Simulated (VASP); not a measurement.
**MoI: geometry relaxation (part 1 of 5)**

- system: MoI (2 atoms in the cell)
- method: Kohn-Sham DFT of a periodic cell, PBE, VASP PAW PBE potentials, recommended, no spin polarisation (VASP 6.6.1)

The structure was built on a prototype by a generator; it need not be a known phase.

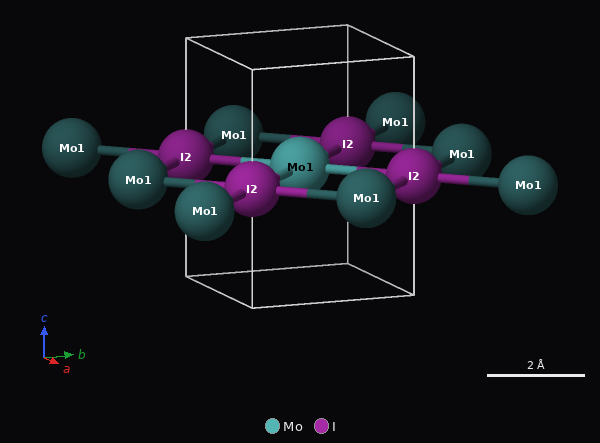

The starting structure (ball-and-stick view of the cell of the calculation, seen slightly off an axis; neighbours outside the cell are drawn fainter; atoms are numbered from 1 in the order of the input). Near neighbours in the crystal (not all of them lie inside the picture): Mo has 4 I at 2.56 Å; I has 4 Mo at 2.56 Å.

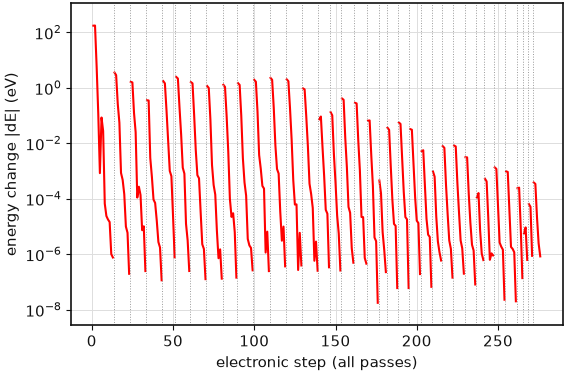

Convergence of the self-consistent field: energy change |dE| against the electronic step. Each stretch between dotted lines is the SCF of one geometry step of a relaxation. The 36 ionic steps take 3 to 13 electronic steps each. The density is held fixed in the first few steps, and dE rises again when its update begins.

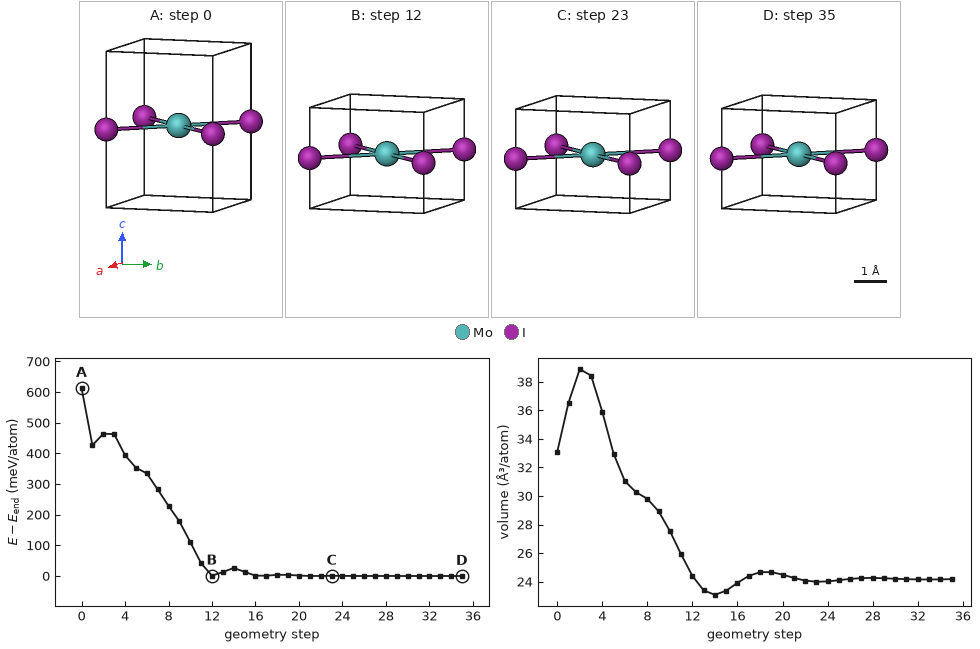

Frames of the relaxation (ball-and-stick view of the cell of the calculation, seen slightly off an axis) above the curves, on which the letters mark them (steps are counted from 0).

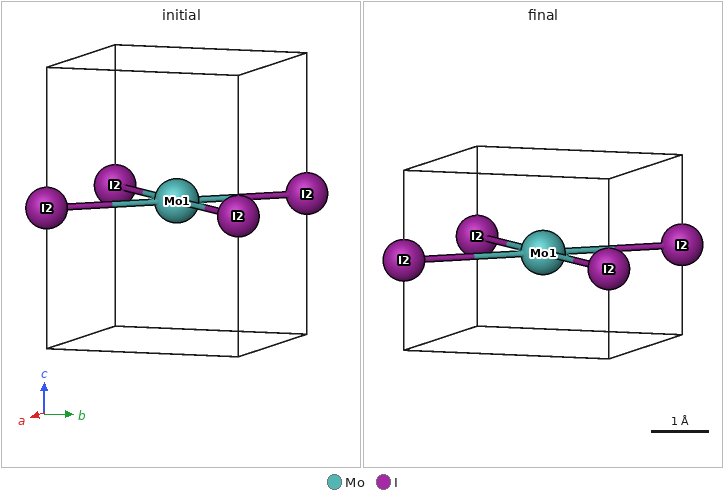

Before (left) and after (right) the relaxation, at one scale (ball-and-stick view of the cell of the calculation, seen slightly off an axis). After 35 geometry steps the energy has fallen by 614 meV per atom. All forces vanish by symmetry, so only the cell relaxes. No atom moves by more than 0.005 Å relative to the cell. The volume changes by −26.9 %, with a = b 3.623 → 3.872 Å (+6.9 %), c 5.042 → 3.226 Å (−36.0 %). Among the contacts that change: I2–I2 5.042 → 3.226 Å, Mo1–I2 2.562 → 2.738 Å. The space group stays P4/mmm (No. 123). (Atoms are counted from 1 in the order of the input.)

The input and output of the run follow.

INCAR
```
PREC = Accurate
ENCUT = 600
EDIFF = 1E-6
ISMEAR = -1
SIGMA = 0.05
LREAL = F
LASPH = T
NELM = 100
ALGO = Normal
ISIF = 3
LWAVE = F
LCHARG = F
GGA = PE
IBRION = 3
NSW = 40
EDIFFG = -0.005
KSPACING = 0.4
POTIM = 0.1
SMASS = 0.4
```

POSCAR
```
MoI
1.0
    3.6232628200      0.0000000000      0.0000000000
    0.0000000000      3.6232628200      0.0000000000
    0.0000000000      0.0000000000      5.0420814100
Mo I
1 1
Direct
    0.5000000000      0.5000000000      0.5000000000
    0.0000000000      0.0000000000      0.5000000000
```

Launched with:
```bash
cat potpaw_PBE.64/Mo_sv/POTCAR potpaw_PBE.64/I/POTCAR > POTCAR
mpirun -np 1 vasp_std > vasp.out
```

OSZICAR
```
N       E                     dE             d eps       ncg     rms          rms(c)
DAV:   1     0.176170514591E+03    0.17617E+03   -0.12601E+04   576   0.147E+03
DAV:   2    -0.202665014048E+01   -0.17820E+03   -0.17623E+03   642   0.343E+02
DAV:   3    -0.789256773949E+01   -0.58659E+01   -0.58096E+01   618   0.601E+01
DAV:   4    -0.800873554461E+01   -0.11617E+00   -0.11594E+00   700   0.784E+00
DAV:   5    -0.800958168368E+01   -0.84614E-03   -0.84602E-03   594   0.589E-01    0.126E+01
DAV:   6    -0.792377456037E+01    0.85807E-01   -0.96641E-02   552   0.270E+00    0.692E+00
DAV:   7    -0.789574516595E+01    0.28029E-01   -0.81059E-02   570   0.193E+00    0.592E-01
DAV:   8    -0.789567803908E+01    0.67127E-04   -0.49259E-03   588   0.477E-01    0.236E-01
DAV:   9    -0.789570206897E+01   -0.24030E-04   -0.49541E-04   590   0.193E-01    0.699E-02
DAV:  10    -0.789572002453E+01   -0.17956E-04   -0.69917E-05   612   0.687E-02    0.270E-02
DAV:  11    -0.789573458134E+01   -0.14557E-04   -0.11021E-05   572   0.244E-02    0.983E-03
DAV:  12    -0.789573559486E+01   -0.10135E-05   -0.15923E-06   546   0.819E-03    0.220E-03
DAV:  13    -0.789573636353E+01   -0.76867E-06   -0.10100E-06   446   0.506E-03
   1 F= -.78957364E+01 E0= -.78732934E+01  d E =-.789574E+01
       N       E                     dE             d eps       ncg     rms          rms(c)
DAV:   1    -0.114851971398E+02   -0.35895E+01   -0.85992E+01   504   0.999E+01    0.133E+01
DAV:   2    -0.858709518101E+01    0.28981E+01   -0.16590E+01   510   0.332E+01    0.537E+00
DAV:   3    -0.832349506553E+01    0.26360E+00   -0.74820E-01   560   0.540E+00    0.295E+00
DAV:   4    -0.826803311375E+01    0.55462E-01   -0.24873E-01   546   0.405E+00    0.103E+00
DAV:   5    -0.826889489411E+01   -0.86178E-03   -0.78310E-03   590   0.705E-01    0.695E-01
DAV:   6    -0.826938022510E+01   -0.48533E-03   -0.59840E-03   594   0.418E-01    0.139E-01
DAV:   7    -0.826923300374E+01    0.14722E-03   -0.10739E-03   558   0.173E-01    0.518E-02
DAV:   8    -0.826924300599E+01   -0.10002E-04   -0.34711E-05   630   0.414E-02    0.226E-02
DAV:   9    -0.826924900073E+01   -0.59947E-05   -0.12408E-05   560   0.226E-02    0.460E-03
DAV:  10    -0.826924919910E+01   -0.19837E-06   -0.12302E-06   386   0.683E-03
   2 F= -.82692492E+01 E0= -.82390898E+01  d E =-.373513E+00
       N       E                     dE             d eps       ncg     rms          rms(c)
DAV:   1    -0.992604060905E+01   -0.16568E+01   -0.45361E+01   504   0.683E+01    0.953E+00
DAV:   2    -0.834513790527E+01    0.15809E+01   -0.86672E+00   516   0.213E+01    0.330E+00
DAV:   3    -0.821955539930E+01    0.12558E+00   -0.31974E-01   582   0.344E+00    0.169E+00
DAV:   4    -0.819418315631E+01    0.25372E-01   -0.10709E-01   558   0.270E+00    0.623E-01
DAV:   5    -0.819429461271E+01   -0.11146E-03   -0.36159E-03   598   0.478E-01    0.416E-01
DAV:   6    -0.819456880981E+01   -0.27420E-03   -0.35440E-03   600   0.277E-01    0.113E-01
DAV:   7    -0.819443093256E+01    0.13788E-03   -0.10295E-03   582   0.152E-01    0.360E-02
DAV:   8    -0.819443832385E+01   -0.73913E-05   -0.32102E-05   558   0.382E-02    0.166E-02
DAV:   9    -0.819444859337E+01   -0.10270E-04   -0.15284E-05   566   0.251E-02    0.426E-03
DAV:  10    -0.819444884239E+01   -0.24902E-06   -0.58506E-07   330   0.424E-03
   3 F= -.81944488E+01 E0= -.81601054E+01  d E =0.748004E-01
       N       E                     dE             d eps       ncg     rms          rms(c)
DAV:   1    -0.855297414883E+01   -0.35853E+00   -0.69365E+00   504   0.219E+01    0.370E+00
DAV:   2    -0.819976638607E+01    0.35321E+00   -0.13240E+00   510   0.655E+00    0.715E-01
DAV:   3    -0.819677224618E+01    0.29941E-02   -0.15600E-02   630   0.909E-01    0.383E-01
DAV:   4    -0.819614804823E+01    0.62420E-03   -0.60067E-03   570   0.449E-01    0.181E-01
DAV:   5    -0.819624212590E+01   -0.94078E-04   -0.38239E-04   596   0.131E-01    0.111E-01
DAV:   6    -0.819631313732E+01   -0.71011E-04   -0.16679E-04   558   0.939E-02    0.541E-02
DAV:   7    -0.819632949337E+01   -0.16356E-04   -0.50733E-05   570   0.413E-02    0.992E-03
DAV:   8    -0.819633227120E+01   -0.27778E-05   -0.91252E-06   600   0.184E-02    0.545E-03
DAV:   9    -0.819633402811E+01   -0.17569E-05   -0.25910E-06   518   0.966E-03    0.271E-03
DAV:  10    -0.819633414358E+01   -0.11547E-06   -0.18023E-07   258   0.277E-03
   4 F= -.81963341E+01 E0= -.81621249E+01  d E =-.188530E-02
       N       E                     dE             d eps       ncg     rms          rms(c)
DAV:   1    -0.996126614690E+01   -0.17649E+01   -0.33245E+01   534   0.566E+01    0.894E+00
DAV:   2    -0.849877899462E+01    0.14625E+01   -0.12827E+01   510   0.244E+01    0.260E+00
DAV:   3    -0.834538910692E+01    0.15339E+00   -0.61784E-01   510   0.535E+00    0.119E+00
DAV:   4    -0.833294518344E+01    0.12444E-01   -0.86974E-02   564   0.245E+00    0.641E-01
DAV:   5    -0.833395955387E+01   -0.10144E-02   -0.34952E-03   698   0.556E-01    0.419E-01
DAV:   6    -0.833462031666E+01   -0.66076E-03   -0.14120E-03   570   0.244E-01    0.603E-02
DAV:   7    -0.833464554520E+01   -0.25229E-04   -0.62198E-05   676   0.515E-02    0.357E-02
DAV:   8    -0.833464632384E+01   -0.77864E-06   -0.83552E-06   578   0.197E-02
   5 F= -.83346463E+01 E0= -.83028958E+01  d E =-.138312E+00
       N       E                     dE             d eps       ncg     rms          rms(c)
DAV:   1    -0.108156864474E+02   -0.24810E+01   -0.50006E+01   534   0.706E+01    0.119E+01
DAV:   2    -0.862990929505E+01    0.21858E+01   -0.16909E+01   510   0.295E+01    0.319E+00
DAV:   3    -0.843480917156E+01    0.19510E+00   -0.73145E-01   510   0.594E+00    0.158E+00
DAV:   4    -0.841394716160E+01    0.20862E-01   -0.12448E-01   558   0.300E+00    0.883E-01
DAV:   5    -0.841527630520E+01   -0.13291E-02   -0.47691E-03   716   0.646E-01    0.535E-01
DAV:   6    -0.841608857348E+01   -0.81227E-03   -0.24588E-03   576   0.356E-01    0.688E-02
DAV:   7    -0.841607596505E+01    0.12608E-04   -0.11134E-04   552   0.729E-02    0.329E-02
DAV:   8    -0.841607915309E+01   -0.31880E-05   -0.12193E-05   586   0.185E-02    0.103E-02
DAV:   9    -0.841607890296E+01    0.25014E-06   -0.10274E-06   330   0.863E-03
   6 F= -.84160789E+01 E0= -.83881635E+01  d E =-.814326E-01
       N       E                     dE             d eps       ncg     rms          rms(c)
DAV:   1    -0.100377026142E+02   -0.16216E+01   -0.31042E+01   510   0.535E+01    0.849E+00
DAV:   2    -0.856389289609E+01    0.14738E+01   -0.96788E+00   510   0.225E+01    0.234E+00
DAV:   3    -0.845726551193E+01    0.10663E+00   -0.41315E-01   522   0.457E+00    0.105E+00
DAV:   4    -0.845150760722E+01    0.57579E-02   -0.47465E-02   582   0.171E+00    0.681E-01
DAV:   5    -0.845222074601E+01   -0.71314E-03   -0.38117E-03   682   0.577E-01    0.409E-01
DAV:   6    -0.845277164324E+01   -0.55090E-03   -0.18304E-03   570   0.286E-01    0.908E-02
DAV:   7    -0.845273788309E+01    0.33760E-04   -0.18094E-04   558   0.781E-02    0.311E-02
DAV:   8    -0.845274018537E+01   -0.23023E-05   -0.11301E-05   564   0.248E-02    0.118E-02
DAV:   9    -0.845273861941E+01    0.15660E-05   -0.41730E-06   414   0.118E-02    0.447E-03
DAV:  10    -0.845273874672E+01   -0.12731E-06   -0.27932E-07   270   0.334E-03
   7 F= -.84527387E+01 E0= -.84270261E+01  d E =-.366598E-01
       N       E                     dE             d eps       ncg     rms          rms(c)
DAV:   1    -0.963086061272E+01   -0.11781E+01   -0.22778E+01   504   0.406E+01    0.543E+00
DAV:   2    -0.863227632260E+01    0.99858E+00   -0.41884E+00   504   0.129E+01    0.186E+00
DAV:   3    -0.855857409917E+01    0.73702E-01   -0.31440E-01   618   0.363E+00    0.947E-01
DAV:   4    -0.855691992236E+01    0.16542E-02   -0.13490E-02   588   0.859E-01    0.574E-01
DAV:   5    -0.855723606705E+01   -0.31614E-03   -0.29705E-03   612   0.399E-01    0.187E-01
DAV:   6    -0.855737852404E+01   -0.14246E-03   -0.27126E-04   672   0.126E-01    0.481E-02
DAV:   7    -0.855738562097E+01   -0.70969E-05   -0.76006E-05   552   0.503E-02    0.225E-02
DAV:   8    -0.855738489829E+01    0.72268E-06   -0.41054E-05   576   0.280E-02    0.116E-02
DAV:   9    -0.855738339261E+01    0.15057E-05   -0.72224E-06   484   0.121E-02    0.290E-03
DAV:  10    -0.855738326004E+01    0.13258E-06   -0.37785E-07   264   0.393E-03
   8 F= -.85573833E+01 E0= -.85309551E+01  d E =-.104645E+00
       N       E                     dE             d eps       ncg     rms          rms(c)
DAV:   1    -0.985564299982E+01   -0.12983E+01   -0.27566E+01   504   0.450E+01    0.573E+00
DAV:   2    -0.876707701647E+01    0.10886E+01   -0.31932E+00   522   0.114E+01    0.204E+00
DAV:   3    -0.867031802704E+01    0.96759E-01   -0.39847E-01   606   0.397E+00    0.129E+00
DAV:   4    -0.866524214238E+01    0.50759E-02   -0.24472E-02   582   0.101E+00    0.653E-01
DAV:   5    -0.866514213101E+01    0.10001E-03   -0.63510E-03   612   0.469E-01    0.160E-01
DAV:   6    -0.866516445266E+01   -0.22322E-04   -0.14596E-03   582   0.186E-01    0.710E-02
DAV:   7    -0.866513416418E+01    0.30288E-04   -0.43783E-04   552   0.926E-02    0.356E-02
DAV:   8    -0.866512790102E+01    0.62632E-05   -0.45082E-05   552   0.317E-02    0.567E-03
DAV:   9    -0.866512775681E+01    0.14421E-06   -0.11893E-06   354   0.758E-03
   9 F= -.86651278E+01 E0= -.86350568E+01  d E =-.107744E+00
       N       E                     dE             d eps       ncg     rms          rms(c)
DAV:   1    -0.101578377265E+02   -0.14927E+01   -0.30595E+01   504   0.473E+01    0.623E+00
DAV:   2    -0.886977519015E+01    0.12881E+01   -0.44836E+00   504   0.144E+01    0.205E+00
DAV:   3    -0.876878749487E+01    0.10099E+00   -0.46549E-01   612   0.406E+00    0.123E+00
DAV:   4    -0.876588690027E+01    0.29006E-02   -0.18742E-02   552   0.106E+00    0.793E-01
DAV:   5    -0.876627686577E+01   -0.38997E-03   -0.39317E-03   594   0.517E-01    0.209E-01
DAV:   6    -0.876640706082E+01   -0.13020E-03   -0.49098E-04   732   0.144E-01    0.733E-02
DAV:   7    -0.876640349055E+01    0.35703E-05   -0.76639E-05   570   0.439E-02    0.199E-02
DAV:   8    -0.876640558303E+01   -0.20925E-05   -0.15637E-05   534   0.237E-02    0.115E-02
DAV:   9    -0.876640388705E+01    0.16960E-05   -0.78052E-06   422   0.137E-02    0.431E-03
DAV:  10    -0.876640362226E+01    0.26479E-06   -0.11133E-06   264   0.570E-03
  10 F= -.87664036E+01 E0= -.87325075E+01  d E =-.101276E+00
       N       E                     dE             d eps       ncg     rms          rms(c)
DAV:   1    -0.107192218995E+02   -0.19528E+01   -0.39293E+01   504   0.557E+01    0.760E+00
DAV:   2    -0.904293406912E+01    0.16763E+01   -0.74621E+00   504   0.196E+01    0.242E+00
DAV:   3    -0.890387335893E+01    0.13906E+00   -0.40848E-01   612   0.460E+00    0.108E+00
DAV:   4    -0.890006918809E+01    0.38042E-02   -0.47455E-02   552   0.153E+00    0.871E-01
DAV:   5    -0.890129243216E+01   -0.12232E-02   -0.77944E-03   564   0.578E-01    0.386E-01
DAV:   6    -0.890099993987E+01    0.29249E-03   -0.79072E-03   558   0.476E-01    0.224E-01
DAV:   7    -0.890076479767E+01    0.23514E-03   -0.12943E-03   546   0.195E-01    0.465E-02
DAV:   8    -0.890076595426E+01   -0.11566E-05   -0.54358E-05   576   0.449E-02    0.253E-02
DAV:   9    -0.890075939283E+01    0.65614E-05   -0.18150E-05   582   0.233E-02    0.336E-03
DAV:  10    -0.890075914448E+01    0.24835E-06   -0.32841E-07   276   0.387E-03
  11 F= -.89007591E+01 E0= -.88703594E+01  d E =-.134356E+00
       N       E                     dE             d eps       ncg     rms          rms(c)
DAV:   1    -0.112075460147E+02   -0.23068E+01   -0.48087E+01   504   0.638E+01    0.882E+00
DAV:   2    -0.923915761303E+01    0.19684E+01   -0.91170E+00   504   0.228E+01    0.288E+00
DAV:   3    -0.904818224627E+01    0.19098E+00   -0.54161E-01   582   0.509E+00    0.124E+00
DAV:   4    -0.903966817224E+01    0.85141E-02   -0.95859E-02   576   0.219E+00    0.998E-01
DAV:   5    -0.904086342005E+01   -0.11952E-02   -0.13418E-02   540   0.727E-01    0.519E-01
DAV:   6    -0.904004634473E+01    0.81708E-03   -0.83028E-03   546   0.585E-01    0.244E-01
DAV:   7    -0.904001219988E+01    0.34145E-04   -0.68948E-04   584   0.176E-01    0.569E-02
DAV:   8    -0.904001529830E+01   -0.30984E-05   -0.51330E-05   582   0.482E-02    0.299E-02
DAV:   9    -0.904000530156E+01    0.99967E-05   -0.23315E-05   558   0.291E-02    0.289E-03
DAV:  10    -0.904000493373E+01    0.36783E-06   -0.36419E-07   294   0.459E-03
  12 F= -.90400049E+01 E0= -.90129696E+01  d E =-.139246E+00
       N       E                     dE             d eps       ncg     rms          rms(c)
DAV:   1    -0.110721417859E+02   -0.20321E+01   -0.45358E+01   504   0.629E+01    0.867E+00
DAV:   2    -0.932069432712E+01    0.17514E+01   -0.85558E+00   504   0.219E+01    0.279E+00
DAV:   3    -0.913403201198E+01    0.18666E+00   -0.65617E-01   582   0.492E+00    0.123E+00
DAV:   4    -0.912026408589E+01    0.13768E-01   -0.11316E-01   534   0.256E+00    0.954E-01
DAV:   5    -0.912073830135E+01   -0.47422E-03   -0.80780E-03   546   0.672E-01    0.521E-01
DAV:   6    -0.912067616286E+01    0.62138E-04   -0.49538E-03   564   0.499E-01    0.195E-01
DAV:   7    -0.912061287634E+01    0.63287E-04   -0.43828E-04   546   0.154E-01    0.542E-02
DAV:   8    -0.912061260462E+01    0.27172E-06   -0.26782E-05   564   0.404E-02    0.214E-02
DAV:   9    -0.912060665584E+01    0.59488E-05   -0.11423E-05   558   0.243E-02    0.308E-03
DAV:  10    -0.912060625972E+01    0.39612E-06   -0.45158E-07   270   0.479E-03
  13 F= -.91206063E+01 E0= -.90990581E+01  d E =-.806013E-01
       N       E                     dE             d eps       ncg     rms          rms(c)
DAV:   1    -0.100854250776E+02   -0.96482E+00   -0.23132E+01   504   0.458E+01    0.624E+00
DAV:   2    -0.919996874827E+01    0.88546E+00   -0.43137E+00   504   0.156E+01    0.193E+00
DAV:   3    -0.910472189447E+01    0.95247E-01   -0.40482E-01   558   0.361E+00    0.833E-01
DAV:   4    -0.909678654034E+01    0.79354E-02   -0.60954E-02   546   0.192E+00    0.671E-01
DAV:   5    -0.909713819623E+01   -0.35166E-03   -0.27073E-03   542   0.418E-01    0.355E-01
DAV:   6    -0.909728869469E+01   -0.15050E-03   -0.20893E-03   540   0.320E-01    0.124E-01
DAV:   7    -0.909724153809E+01    0.47157E-04   -0.22247E-04   546   0.112E-01    0.404E-02
DAV:   8    -0.909724095362E+01    0.58447E-06   -0.11745E-05   576   0.271E-02    0.145E-02
DAV:   9    -0.909723808155E+01    0.28721E-05   -0.47875E-06   444   0.158E-02    0.235E-03
DAV:  10    -0.909723782618E+01    0.25537E-06   -0.24235E-07   258   0.453E-03
  14 F= -.90972378E+01 E0= -.90774695E+01  d E =0.233684E-01
       N       E                     dE             d eps       ncg     rms          rms(c)
DAV:   1    -0.917144125473E+01   -0.74203E-01   -0.22309E+00   504   0.145E+01    0.198E+00
DAV:   2    -0.907820827272E+01    0.93233E-01   -0.43862E-01   504   0.504E+00    0.524E-01
DAV:   3    -0.907081333056E+01    0.73949E-02   -0.44044E-02   558   0.113E+00    0.246E-01
DAV:   4    -0.907012902370E+01    0.68431E-03   -0.51996E-03   534   0.549E-01    0.199E-01
```

The PBE cell relaxation behind this (2 atoms in its input) took 4.9 min of wall time on one MPI rank of Intel Xeon Platinum 8488C (Sapphire Rapids). The host was shared with other jobs.
